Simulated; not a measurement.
**Two runs on C2H6CuN4S2**

System: C2H6CuN4S2 (cis-Cu(NH3)2(NCS)2), multiplicity 2.
Method of the first run: UKS PBE0-D4/def2-TZVP.

The geometry comes from this level: r2SCAN-D4/def2-SVP. Text and figures count atoms from 1; the logs count them from 0 in places.

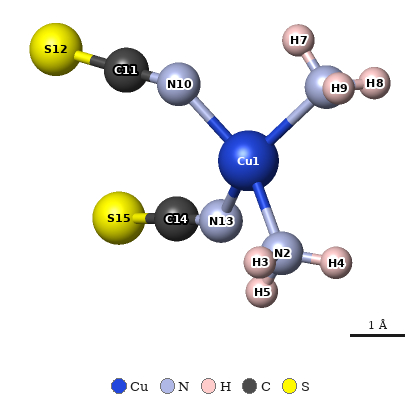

The structure as given in the input (ball-and-stick view, seen at a tilt; atoms are numbered from 1 in the order of the input). Sticks mark near contacts.

### Input, the first run
```yaml
crystal:
  periodic: [false, false, false]
  atoms:
    - {symbol: Cu, position_ang: [0.135414, 0.151087, -0.006872]}
    - {symbol: N, position_ang: [2.171496, 0.189171, 0.548664]}
    - {symbol: H, position_ang: [2.403457, 0.440292, 1.512214]}
    - {symbol: H, position_ang: [2.823329, 0.695350, -0.054402]}
    - {symbol: H, position_ang: [2.374047, -0.808063, 0.433955]}
    - {symbol: N, position_ang: [-0.065790, 2.150437, -0.656320]}
    - {symbol: H, position_ang: [-1.076768, 2.246734, -0.526344]}
    - {symbol: H, position_ang: [0.140919, 2.368725, -1.633234]}
    - {symbol: H, position_ang: [0.375367, 2.877783, -0.089935]}
    - {symbol: N, position_ang: [-1.670126, 0.190940, 0.648134]}
    - {symbol: C, position_ang: [-2.557277, -0.603021, 0.806980]}
    - {symbol: S, position_ang: [-3.763812, -1.626522, 1.043944]}
    - {symbol: N, position_ang: [0.337325, -1.670524, -0.584237]}
    - {symbol: C, position_ang: [-0.364236, -2.642587, -0.658471]}
    - {symbol: S, position_ang: [-1.263354, -3.959820, -0.784078]}
basis:
  gaussian: {orbitals: def2-TZVP, initial_orbitals: start.molden}
magnetization: {spin_polarized: true, initial_magnetization: 1}
hamiltonian: {xc: pbe0, dispersion: d4}
scf: {omitted_lower_state_checks: [starts]}
output: {orbitals: {seedname: orbitals}}
```

Launched with:
```bash
dft run in.yaml --threads 4 --pin off --events-out ev --progress --plain --max-ram 6963MiB
```

Hardware: 4 threads of Arm Neoverse V2, 23 GiB of memory available, shared host.

### Output (the first run)
```
Functional definition: PBE0
  parameter a = 0.25
  parameter kappa = 0.804
  parameter beta = 0.06672455060314922
  exchange = (1 - a)*pbe_x(kappa = kappa, mu = beta*pi^2/3) + a*exact_x
  correlation = pbe_c(beta = beta)
these checks for a lower state are left out or cut short: starts
2328 factors; their error is unknown
mean field evaluation 1: about -74418.7671 eV, gradient 1.5e2 eV
mean field evaluation 2: about -74424.9480 eV, gradient 6.5e0 eV
mean field evaluation 4: about -74425.2989 eV, gradient 4.5e-1 eV
mean field evaluation 8: about -74425.3025 eV, gradient 2.2e-5 eV
mean field -74425.30251164 eV, -2735.0794200209 hartree, gradient 2.2e-5 eV, S^2 0.760632; 0 other end points of the search recorded, 0 dependent functions left out
reference -74425.30255086 eV, -2735.0794214621 hartree; 54, 53 occupied and 287, 288 virtual orbitals, 2328 factors
Total energy: -74425.72763341 eV, -2735.0950429578 hartree
Checks for a lower state left out: starts
```

For the second run the input was changed thus:
```diff
-hamiltonian: {xc: pbe0, dispersion: d4}
+hamiltonian: {xc: pbe, dispersion: d4}
-output: {orbitals: {seedname: orbitals}}
+output: {forces: true, orbitals: {seedname: orbitals}}
```

How does the second run compare with the first run?

The total energies belong to different models, so their difference says nothing on which is more stable or more accurate. The HOMO goes from −5.90 to −4.76 eV. The LUMO goes from −3.42 to −4.19 eV. On the same kind of shared host the second run took about 0.32 times as long.

### Output (the second run)
```
Functional definition: PBE
  parameter kappa = 0.804
  parameter beta = 0.06672455060314922
  exchange = pbe_x(kappa = kappa, mu = beta*pi^2/3)
  correlation = pbe_c(beta = beta)
these checks for a lower state are left out or cut short: starts
2219 factors; their error is unknown
mean field evaluation 1: about -74423.7801 eV, gradient 1.2e1 eV
mean field evaluation 2: about -74424.1585 eV, gradient 6.8e-1 eV
mean field evaluation 4: about -74424.1140 eV, gradient 3.1e-1 eV
mean field evaluation 8: about -74424.1143 eV, gradient 2.5e-5 eV
mean field -74424.11427385 eV, -2735.0357530874 hartree, gradient 2.5e-5 eV, S^2 0.752550; 0 other end points of the search recorded, 0 dependent functions left out
the calculation of the forces begins
reference -74424.11432717 eV, -2735.0357550470 hartree; 54, 53 occupied and 287, 288 virtual orbitals, 2219 factors
Total energy: -74424.60059658 eV, -2735.0536251182 hartree
Atom 0 at     0.135414     0.151087    -0.006872 Å, force    -0.047537    -0.052400    -0.000103 eV/Å
Atom 1 at     2.171496     0.189171     0.548664 Å, force     0.224192    -0.013933     0.090223 eV/Å
Atom 2 at     2.403457     0.440292     1.512214 Å, force    -0.042607     0.016552     0.046336 eV/Å
Atom 3 at     2.823329     0.695350    -0.054402 Å, force    -0.021915     0.039052    -0.053456 eV/Å
Atom 4 at     2.374047    -0.808063     0.433955 Å, force    -0.013914    -0.064481    -0.017851 eV/Å
Atom 5 at    -0.065790     2.150437    -0.656320 Å, force    -0.041047     0.205418    -0.091018 eV/Å
Atom 6 at    -1.076768     2.246734    -0.526344 Å, force    -0.068361    -0.018278     0.020203 eV/Å
Atom 7 at     0.140919     2.368725    -1.633234 Å, force     0.022134    -0.040460    -0.053432 eV/Å
Atom 8 at     0.375367     2.877783    -0.089935 Å, force     0.044908    -0.008997     0.055942 eV/Å
Atom 9 at    -1.670126     0.190940     0.648134 Å, force    -0.070605    -0.042014     0.034116 eV/Å
Atom 10 at    -2.557277    -0.603021     0.806980 Å, force     0.053661     0.087468    -0.008718 eV/Å
Atom 11 at    -3.763812    -1.626522     1.043944 Å, force    -0.028315    -0.058127     0.002560 eV/Å
Atom 12 at     0.337325    -1.670524    -0.584237 Å, force    -0.034772    -0.073248    -0.025760 eV/Å
Atom 13 at    -0.364236    -2.642587    -0.658471 Å, force     0.079923     0.058371    -0.001437 eV/Å
Atom 14 at    -1.263354    -3.959820    -0.784078 Å, force    -0.055744    -0.034926     0.002394 eV/Å
Dipole moment:     1.549669     1.721280    -0.077630 e Å
Checks for a lower state left out: starts
```

### The two runs side by side

| quantity | the first run | the second run |
| --- | --- | --- |
| outcome | converged | converged |
| total energy (hartree) | −2735.095043 | −2735.053625 |
| HOMO (eV) | −5.90 | −4.76 |
| LUMO (eV) | −3.42 | −4.19 |
| ⟨S²⟩ | 0.761 | 0.753 |
| basis functions | 341 | 341 |
| dipole moment (D) | – | 11.13 |
| largest force (eV/Å) | – | 0.242 |
| wall time (shared host) | 41 s | 13 s |
